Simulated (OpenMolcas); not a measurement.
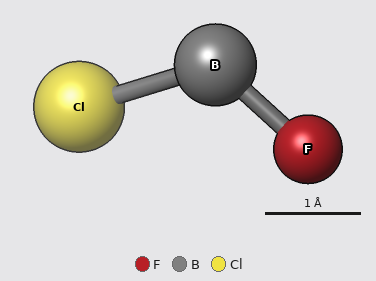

Figure 1. The input geometry (ball-and-stick view, seen at a tilt). Bond lengths as drawn: B–Cl 1.70 Å and B–F 1.32 Å.

Excited-state calculation, with input and output: BClF (part 1 of 2)

System: BClF, multiplicity 2.
Method: FCI/STO-3G, ROHF (OpenMolcas 26.06).

The geometry comes from this level: GFN2-xTB.

### Input
```
&GATEWAY
 BasLib=$CurrDir
 Coord=coord.xyz
 Basis=STO-3G
 Group=NoSym

&SEWARD

&RASSCF
 FileOrb=$CurrDir/step1.RasOrb
 Spin=2
 Nactel=17 0 0
 Inactive=7
 Ras2=12
 CIRoot=4 4 1
 OrbListing=Nothing
 CIOnly

&RASSI
 NrOfJobIphs=1 all
```

### File coord.xyz
```
3

F      0.525930     1.064250     0.395700
B     -0.391190     0.306940    -0.178100
Cl    -0.134740    -1.371190    -0.217610
```

Machine: 1 thread of Arm Neoverse V1, 24 GiB of memory available, shared host.

Run as:
```bash
export MOLCAS_MEM=1860
pymolcas step3.input > step3.log
```

### The program's output
```
--- Start Module: gateway ---

                                              &GATEWAY

                       available to each process: 1.9 GB of memory, 1 thread

 Basis Set     1 Label: F.STO-3G
 Basis set is read from library:.
 basistype.tbl is not found

 Basis Set     2 Label: B.STO-3G
 Basis set is read from library:.
 basistype.tbl is not found

 Basis Set     3 Label: CL.STO-3G
 Basis set is read from library:.
 basistype.tbl is not found

++    Symmetry information:
      ---------------------

                    Character Table for C1

                             E
                    a        1  x, y, xy, Rz, z, xz, Ry, yz, Rx, I
--

++    Basis set information:
      ----------------------

      Basis set label: F.STO-3G.........

      Electronic valence basis set:
      ------------------
      Associated Effective Charge   9.000000 au
      Associated Actual Charge      9.000000 au
      Nuclear Model: Point charge

      Shell  nPrim  nBasis  Cartesian Spherical Contaminant
         s       6       2        X
         p       3       1        X

      Basis set label: B.STO-3G.........

      Electronic valence basis set:
      ------------------
      Associated Effective Charge   5.000000 au
      Associated Actual Charge      5.000000 au
      Nuclear Model: Point charge

      Shell  nPrim  nBasis  Cartesian Spherical Contaminant
         s       6       2        X
         p       3       1        X

      Basis set label: CL.STO-3G.........

      Electronic valence basis set:
      ------------------
      Associated Effective Charge  17.000000 au
      Associated Actual Charge     17.000000 au
      Nuclear Model: Point charge

      Shell  nPrim  nBasis  Cartesian Spherical Contaminant
         s       9       3        X
         p       6       2        X
--

++    Molecular structure info:
      -------------------------

                    ************************************************
                    **** Cartesian Coordinates / bohr, angstrom ****
                    ************************************************

     Center  Label                x              y              z                     x              y              z
        1      F1               0.993864       2.011141       0.747765              0.525930       1.064250       0.395700
        2      B2              -0.739242       0.580033      -0.336560             -0.391190       0.306940      -0.178100
        3      CL3             -0.254622      -2.591174      -0.411223             -0.134740      -1.371190      -0.217610

                    ***************************************
                    *    InterNuclear Distances / bohr    *
                    ***************************************

               1 F1            2 B2            3 CL3
    1 F1       0.000000
    2 B2       2.495493        0.000000
    3 CL3      4.907471        3.208891        0.000000

                    *******************************************
                    *    InterNuclear Distances / angstrom    *
                    *******************************************

               1 F1            2 B2            3 CL3
    1 F1       0.000000
    2 B2       1.320558        0.000000
    3 CL3      2.596922        1.698072        0.000000
--

            Nuclear Potential Energy             75.69836786 au

--- Stop Module: gateway /rc=_RC_ALL_IS_WELL_ ---

--- Start Module: seward ---

                                              &SEWARD

                       available to each process: 1.9 GB of memory, 1 thread

               SEWARD will generate:
                  Multipole Moment integrals up to order  2
                  Kinetic Energy integrals
                  Nuclear Attraction integrals (point charge)
                  One-Electron Hamiltonian integrals
                  Velocity integrals
                  Orbital angular momentum around (  0.0283  -0.7082  -0.0597 )
                  Velocity quadrupole around (  0.0283  -0.7082  -0.0597 )
                  Two-Electron Repulsion integrals

                   Integrals are discarded if absolute value <: 1.00E-14
                   Integral cutoff threshold is set to       <: 1.00E-16

            Nuclear Potential Energy             75.69836786 au

      Basis set specifications :
      Symmetry species         a
      Basis functions           19

--- Stop Module: seward /rc=_RC_ALL_IS_WELL_ ---

--- Start Module: rasscf ---

                                              &RASSCF

                       available to each process: 1.9 GB of memory, 1 thread

      Header of the ONEINT file:
      --------------------------

      OrdInt status: non-squared

      Cartesian coordinates in angstrom:
      -----------------------------------------------------
      No.  Label        X            Y            Z
      -----------------------------------------------------
       1   F1         0.52593000   1.06425000   0.39570000
       2   B2        -0.39119000   0.30694000  -0.17810000
       3   CL3       -0.13474000  -1.37119000  -0.21761000
      -----------------------------------------------------
      Nuclear repulsion energy =   75.69836786

++    Wave function specifications:
      -----------------------------

      Number of closed shell electrons          14
      Number of electrons in active shells      17
      Max number of holes in RAS1 space          0
      Max nr of electrons in RAS3 space          0
      Number of inactive orbitals                7
      Number of active orbitals                 12
      Number of secondary orbitals               0
      Spin quantum number                      0.5
      State symmetry                             1
--

++    Orbital specifications:
      -----------------------

      Symmetry species                           1
                                                 a
      Frozen orbitals                            0
      Inactive orbitals                          7
      Active orbitals                           12
      RAS1 orbitals                              0
      RAS2 orbitals                             12
      RAS3 orbitals                              0
      Secondary orbitals                         0
      Deleted orbitals                           0
      Number of basis functions                 19
--

++    CI expansion specifications:
      ----------------------------

      Number of CSFs                         56628
      Number of determinants                108900
      Number of root(s) required                 4
      Root chosen for geometry opt.              4
      CI roots used                              1     2     3     4
      weights                                0.250 0.250 0.250 0.250
      highest root included in the CI            4
      max. size of the explicit Hamiltonian    200
--

++    Optimization specifications:
      ----------------------------

      RASSCF algorithm: Conventional
      Maximum number of macro iterations       200
      Maximum number of SX iterations          100
      Threshold for RASSCF energy            1.000E-08
      Threshold for max MO rotation          1.000E-01
      Threshold for max BLB element          1.000E-04
      Level shift parameter                  5.000E-01
      Make Quasi-Newton update
--

      The MO-coefficients are taken from the file:
      step1.RasOrb
      Title: RASSCF canonical orbitals for CASPT2

      Total molecular charge    0.00

      ************************************************************************************************************************
      *                                            Wave function control section                                             *
      ************************************************************************************************************************

                                         CASCI only, no orbital optimization will be done.
                                         -------------------------------------------------

          iter iter root      energy       change     param      element    value   shift minimum  type update hh:mm:ss
 Nr of preliminary CI iterations:  20
        1   1    0    0  -576.90156810    0.00E+00   0.00E+00    7  18 1  1.29E-02*  0.00   0.00    SX    NO    0:00:35

      ************************************************************************************************************************
                                                      Wave function printout:
                       occupation of active orbitals, and spin coupling of open shells (u,d: Spin up or down)
      ************************************************************************************************************************

      Note: transformation to natural orbitals
      has been made, which may change the order of the CSFs.

      printout of CI-coefficients larger than  0.05 for root  1
      energy=    -577.081252
      conf/sym  111111111111     Coeff  Weight
             1  22222222u000   0.96933 0.93961
           576  2222u222du00   0.09187 0.00844
          3656  22220222u200   0.06489 0.00421

      printout of CI-coefficients larger than  0.05 for root  2
      energy=    -576.954550
      conf/sym  111111111111     Coeff  Weight
             4  222222220u00   0.91792 0.84257
           212  22222u22du00  -0.20270 0.04109
           215  22222u22ud00   0.09334 0.00871
           575  2222u2222000   0.05536 0.00306
           940  222u2222du00   0.17790 0.03165
           943  222u2222ud00  -0.05536 0.00306
          1304  22u22222du00  -0.08434 0.00711
          1307  22u22222ud00   0.06082 0.00370

      printout of CI-coefficients larger than  0.05 for root  3
      energy=    -576.787760
      conf/sym  111111111111     Coeff  Weight
             2  2222222u2000   0.76852 0.59062
             6  222222u2du00   0.12130 0.01471
            11  222222u2ud00  -0.06807 0.00463
            12  222222uu2d00   0.05623 0.00316
            13  2222222u0200  -0.18544 0.03439
            22  2222222ud0u0  -0.10471 0.01096
            41  2222222uu0d0  -0.15351 0.02356
           211  22222u222000  -0.27533 0.07580
           218  22222u220200   0.08294 0.00688
           248  22222u2u20d0  -0.08187 0.00670
           381  22222u22u00d   0.05965 0.00356
           576  2222u222du00  -0.12410 0.01540
           579  2222u222ud00   0.06177 0.00382
           939  222u22222000   0.31641 0.10011
           946  222u22220200  -0.08617 0.00743
          1034  222u2222d00u  -0.06318 0.00399
          1109  222u2222u00d  -0.07695 0.00592
          1110  222u222u200d   0.05686 0.00323
          1303  22u222222000   0.05851 0.00342
          7194  222u2u22200d  -0.05474 0.00300
          8275  222uu2222d00  -0.06511 0.00424
          9546  22uu2222200d  -0.05436 0.00295

      printout of CI-coefficients larger than  0.05 for root  4
      energy=    -576.782710
      conf/sym  111111111111     Coeff  Weight
             3  222222u22000   0.37612 0.14146
             4  222222220u00  -0.08378 0.00702
             5  2222222udu00   0.61100 0.37332
            10  2222222uud00  -0.37057 0.13732
            14  222222u20200  -0.10332 0.01068
            27  2222222u0du0   0.07224 0.00522
            42  222222u2u0d0  -0.08154 0.00665
           212  22222u22du00  -0.22419 0.05026
           213  22222u2d2u00   0.06190 0.00383
           215  22222u22ud00   0.16455 0.02708
           251  22222u2duud0  -0.05215 0.00272
           253  22222u2udud0  -0.05733 0.00329
           575  2222u2222000  -0.21323 0.04547
           582  2222u2220200   0.08787 0.00772
           583  2222u22du200   0.05121 0.00262
           745  2222u222u00d   0.05451 0.00297
           940  222u2222du00   0.20441 0.04179
           943  222u2222ud00  -0.14545 0.02116
          1304  22u22222du00   0.12300 0.01513
          1307  22u22222ud00  -0.07011 0.00492

      Natural orbitals and occupation numbers for root  1
      sym 1:   1.999436   1.999648   1.975428   1.989482   1.968675   1.981809   1.991487   1.996811   1.004941   0.045057
               0.020309   0.026918

      Natural orbitals and occupation numbers for root  2
      sym 1:   1.999289   1.999498   1.983320   1.930098   1.985218   1.967660   1.996655   1.994873   0.088599   1.008593
               0.022667   0.023530

      Natural orbitals and occupation numbers for root  3
      sym 1:   1.999387   1.999456   1.987772   1.949142   1.938548   1.983116   1.992786   1.085972   1.812569   0.182540
               0.038234   0.030477

      Natural orbitals and occupation numbers for root  4
      sym 1:   1.999141   1.999456   1.986251   1.958302   1.978961   1.981239   1.763465   1.321631   1.131731   0.817887
               0.035555   0.026382

      ************************************************************************************************************************
      *                                                    Final results                                                     *
      ************************************************************************************************************************

++    Final optimization conditions:
      ------------------------------

      Average CI energy                            -576.90156810
      RASSCF energy for state  4                   -576.78271015
      Super-CI energy                                 0.00000000
      RASSCF energy change                            0.00000000
      Max change in MO coefficients               0.000E+00
      Max non-diagonal density matrix element     0.000E+00
      Maximum BLB matrix element                  1.294E-02
      (orbital pair   7,  18 in symmetry   1)
      Norm of electronic gradient            3.110E-02
--

      Final state energy(ies):
      ------------------------

::    RASSCF root number  1 Total energy:   -577.08125167
::    RASSCF root number  2 Total energy:   -576.95455028
::    RASSCF root number  3 Total energy:   -576.78776030
::    RASSCF root number  4 Total energy:   -576.78271015
      Von Neumann Entropy (Root   1) =  0.84282

      Mulliken population analysis for root number:  1
      -----------------------------------------------
```

Cost: the OpenMolcas run behind this (3 atoms in its input) took 2.7 min of wall time on one thread of Arm Neoverse V1. The machine was shared, so the time is rough.
